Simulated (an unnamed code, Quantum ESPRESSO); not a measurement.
# Pools or plane waves? Four cores on 12 slabs and sheets

On four MPI ranks, is it better to split the k-points into pools or to split the plane waves?

Set-up. Quantum ESPRESSO 7.5, PBE; structures as built, not relaxed; open boundaries by ESM (bc1). The level is the vacuum level over the Fermi level, or over the highest filled level of the mesh where there is a gap. The pseudopotential set stands with each system; sheets are single layers. Efficiency is the time an iteration on one rank over four times that on four ranks.

What came out:

```
                         system  one rank (s an iteration)  four pools (s)  one pool (s)  efficiency, four pools  efficiency, one pool  memory, four pools over one
       Au(100), 5 layers [GBRV]                       11.1            3.44          3.22                    0.81                  0.87                          1.2
 Ba(100), 5 layers [PseudoDojo]                        5.5             2.4          1.37                    0.57                  1.01                          1.6
       Cr(110), 5 layers [SG15]                       39.7            13.8          12.3                    0.72                  0.81                          1.3
       Cu(111), 5 layers [GBRV]                       13.8            4.51          4.95                    0.77                  0.70                          1.2
       Fe(100), 5 layers [SSSP]                       17.8            5.98          5.84                    0.74                  0.76                          1.4
Hf(0001), 4 layers [PseudoDojo]                       8.17             2.7          2.47                    0.76                  0.83                          1.5
       Mo(110), 5 layers [GBRV]                       13.2             4.3          4.46                    0.77                  0.74                          1.7
       Rh(100), 5 layers [SSSP]                       8.86            3.17          3.23                    0.70                  0.69                          1.6
 Sr(111), 5 layers [PseudoDojo]                       14.7            6.33          3.45                    0.58                  1.06                          1.9
       Y(0001), 4 layers [SSSP]                       6.67            2.83          2.12                    0.59                  0.79                          1.3
                 1T-GeS2 [GBRV]                       2.36           0.785         0.715                    0.75                  0.83                          1.8
                 1T-HfS2 [GBRV]                       4.84            2.16          1.61                    0.56                  0.75                          0.9
```

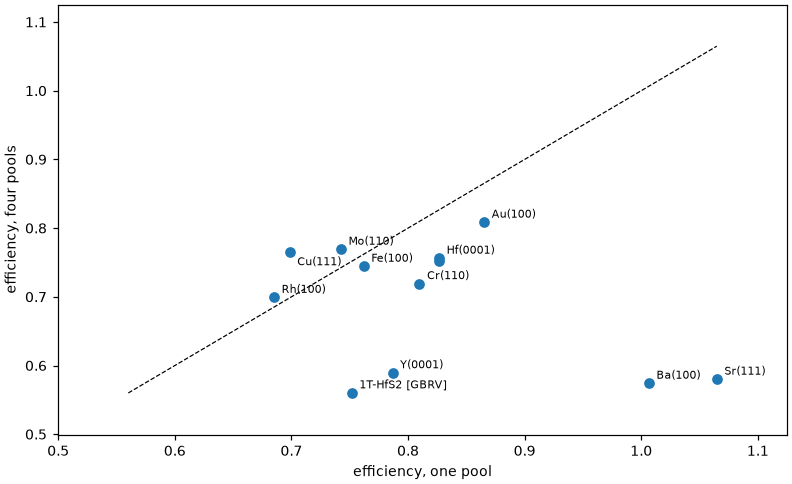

Efficiency of the two layouts; above the dashed line pools win. Crowded points are left unlabelled.

**Reading.** Pools are faster on 3 of 12 systems; the median efficiency is 0.73 with four pools and 0.80 with one. Four pools take 1.5 times the memory in the median, since each holds its own grids. Efficiencies above one show the noise of the hosts or cache effects.

**Limits.** The hosts were shared and of several kinds, so single rows are rough. Why pools lose where they do (uneven shares of k-points, work that each pool repeats, memory traffic) was not examined. Magnetic sheets, graphene and its kin, series that mix a Fermi level with a valence top, and 2H sheets in mesh series are left out of these tables, since their level hangs on where the mesh or the smearing puts the zero.

Wall times in the study that this comes from, which may hold more runs than are used here (Quantum ESPRESSO's pw.x, SCF), on shared hosts:

| level | formula | atoms | k-mesh | cutoff | hardware | runs | wall time |
| --- | --- | --- | --- | --- | --- | --- | --- |
| PBE | Au; Y | 4 to 5 | 6×6×1 to 8×8×1 | 40 Ry to 45 Ry | 4 MPI ranks of Intel Xeon Platinum 8259CL at 2.50GHz (Skylake/Cascade Lake) | 6 | 51 to 94 s each |
| PBE | Au; Y | 4 to 5 | 6×6×1 to 8×8×1 | 40 Ry to 45 Ry | 2 MPI ranks × 2 threads of Intel Xeon Platinum 8259CL at 2.50GHz (Skylake/Cascade Lake) | 4 | 90 s to 3.6 min each |
| PBE | Au; Y | 4 to 5 | 6×6×1 to 8×8×1 | 40 Ry to 45 Ry | 4 threads of Intel Xeon Platinum 8259CL at 2.50GHz (Skylake/Cascade Lake) | 2 | 4 to 6.2 min each |
| PBE | Au; Y | 4 to 5 | 6×6×1 to 8×8×1 | 40 Ry to 45 Ry | 2 MPI ranks of Intel Xeon Platinum 8259CL at 2.50GHz (Skylake/Cascade Lake) | 2 | 2.1 to 2.6 min each |
| PBE | Au; Y | 4 to 5 | 6×6×1 to 8×8×1 | 40 Ry to 45 Ry | 1 thread of Intel Xeon Platinum 8259CL at 2.50GHz (Skylake/Cascade Lake) | 2 | 3 to 3.7 min each |
| PBE | Ba | 5 | 6×6×1 | 36 Ry | 4 MPI ranks of Intel Xeon 6975P-C (Granite Rapids) | 3 | 52 s to 1.7 min each |
| PBE | Ba | 5 | 6×6×1 | 36 Ry | 2 MPI ranks × 2 threads of Intel Xeon 6975P-C (Granite Rapids) | 2 | 73 s to 3.7 min each |
| PBE | Ba | 5 | 6×6×1 | 36 Ry | 4 threads of Intel Xeon 6975P-C (Granite Rapids) | 1 | 4.8 min |
| PBE | Ba | 5 | 6×6×1 | 36 Ry | 2 MPI ranks of Intel Xeon 6975P-C (Granite Rapids) | 1 | 2.9 min |
| PBE | Ba | 5 | 6×6×1 | 36 Ry | 1 thread of Intel Xeon 6975P-C (Granite Rapids) | 1 | 3.3 min |
| PBE | Cr; Mo | 5 | 10×10×1 to 12×12×1 | 40 Ry to 60 Ry | 4 MPI ranks of Arm Neoverse V1 | 6 | 1.8 to 7.4 min each |
| PBE | Cr; Mo | 5 | 10×10×1 to 12×12×1 | 40 Ry to 60 Ry | 2 MPI ranks × 2 threads of Arm Neoverse V1 | 4 | 2.5 to 21 min each |
| PBE | Cr; Mo | 5 | 10×10×1 to 12×12×1 | 40 Ry to 60 Ry | 4 threads of Arm Neoverse V1 | 2 | 23 to 53 min each |
| PBE | Cr; Mo | 5 | 10×10×1 to 12×12×1 | 40 Ry to 60 Ry | 2 MPI ranks of Arm Neoverse V1 | 2 | 3.5 to 12 min each |
| PBE | Cr; Mo | 5 | 10×10×1 to 12×12×1 | 40 Ry to 60 Ry | 1 thread of Arm Neoverse V1 | 2 | 7.7 to 21 min each |
| PBE | Cu; Rh | 5 | 10×10×1 to 12×12×1 | 40 Ry to 45 Ry | 4 MPI ranks of Intel Xeon Platinum 8488C (Sapphire Rapids) | 6 | 58 to 99 s each |
| PBE | Cu; Rh | 5 | 10×10×1 to 12×12×1 | 40 Ry to 45 Ry | 2 MPI ranks × 2 threads of Intel Xeon Platinum 8488C (Sapphire Rapids) | 4 | 84 s to 4.7 min each |
| PBE | Cu; Rh | 5 | 10×10×1 to 12×12×1 | 40 Ry to 45 Ry | 4 threads of Intel Xeon Platinum 8488C (Sapphire Rapids) | 2 | 5.7 to 7.3 min each |
| PBE | Cu; Rh | 5 | 10×10×1 to 12×12×1 | 40 Ry to 45 Ry | 2 MPI ranks of Intel Xeon Platinum 8488C (Sapphire Rapids) | 2 | 1.7 to 2.4 min each |
| PBE | Cu; Rh | 5 | 10×10×1 to 12×12×1 | 40 Ry to 45 Ry | 1 thread of Intel Xeon Platinum 8488C (Sapphire Rapids) | 2 | 3 to 3.9 min each |
| PBE, spin-polarised | Fe | 5 | 8×8×1 | 45 Ry | 4 MPI ranks of Arm Neoverse V2 | 3 | 2.4 to 2.7 min each |
| PBE, spin-polarised | Fe | 5 | 8×8×1 | 45 Ry | 2 MPI ranks × 2 threads of Arm Neoverse V2 | 2 | 3.2 to 8.9 min each |
| PBE, spin-polarised | Fe | 5 | 8×8×1 | 45 Ry | 4 threads of Arm Neoverse V2 | 1 | 25 min |
| PBE, spin-polarised | Fe | 5 | 8×8×1 | 45 Ry | 2 MPI ranks of Arm Neoverse V2 | 1 | 4.7 min |
| PBE, spin-polarised | Fe | 5 | 8×8×1 | 45 Ry | 1 thread of Arm Neoverse V2 | 1 | 8 min |
| PBE | Hf; Sr | 4 to 5 | 6×6×1 to 12×12×1 | 50 Ry to 56 Ry | 4 MPI ranks of Arm Neoverse V2 | 6 | 69 s to 2.1 min each |
| PBE | Hf; Sr | 4 to 5 | 6×6×1 to 12×12×1 | 50 Ry to 56 Ry | 2 MPI ranks × 2 threads of Arm Neoverse V2 | 4 | 90 s to 5.3 min each |
| PBE | Hf; Sr | 4 to 5 | 6×6×1 to 12×12×1 | 50 Ry to 56 Ry | 4 threads of Arm Neoverse V2 | 2 | 13 min each |
| PBE | Hf; Sr | 4 to 5 | 6×6×1 to 12×12×1 | 50 Ry to 56 Ry | 2 MPI ranks of Arm Neoverse V2 | 2 | 2.5 to 3.6 min each |
| PBE | Hf; Sr | 4 to 5 | 6×6×1 to 12×12×1 | 50 Ry to 56 Ry | 1 thread of Arm Neoverse V2 | 2 | 4.1 to 5.6 min each |
| PBE | GeS2 | 3 | 12×12×1 | 40 Ry | 4 MPI ranks of AMD EPYC 9R45 (Zen 5) | 3 | 14 to 16 s each |
| PBE | GeS2 | 3 | 12×12×1 | 40 Ry | 2 MPI ranks × 2 threads of AMD EPYC 9R45 (Zen 5) | 2 | 20 to 33 s each |
| PBE | GeS2 | 3 | 12×12×1 | 40 Ry | 4 threads of AMD EPYC 9R45 (Zen 5) | 1 | 92 s |
| PBE | GeS2 | 3 | 12×12×1 | 40 Ry | 2 MPI ranks of AMD EPYC 9R45 (Zen 5) | 1 | 26 s |
| PBE | GeS2 | 3 | 12×12×1 | 40 Ry | 1 thread of AMD EPYC 9R45 (Zen 5) | 1 | 40 s |
| PBE | HfS2 | 3 | 6×6×1 | 40 Ry | 4 MPI ranks of Intel Xeon Platinum 8375C at 2.90GHz (Ice Lake) | 3 | 50 to 59 s each |
| PBE | HfS2 | 3 | 6×6×1 | 40 Ry | 2 MPI ranks × 2 threads of Intel Xeon Platinum 8375C at 2.90GHz (Ice Lake) | 2 | 74 to 79 s each |
| PBE | HfS2 | 3 | 6×6×1 | 40 Ry | 4 threads of Intel Xeon Platinum 8375C at 2.90GHz (Ice Lake) | 1 | 2.5 min |
| PBE | HfS2 | 3 | 6×6×1 | 40 Ry | 2 MPI ranks of Intel Xeon Platinum 8375C at 2.90GHz (Ice Lake) | 1 | 82 s |
| PBE | HfS2 | 3 | 6×6×1 | 40 Ry | 1 thread of Intel Xeon Platinum 8375C at 2.90GHz (Ice Lake) | 1 | 2.7 min |

[Logs are printed without paths, hosts, clocks, repeated set-up lines and the standing remarks that a program may print on its own settings, such as how far it seeks lower states.]
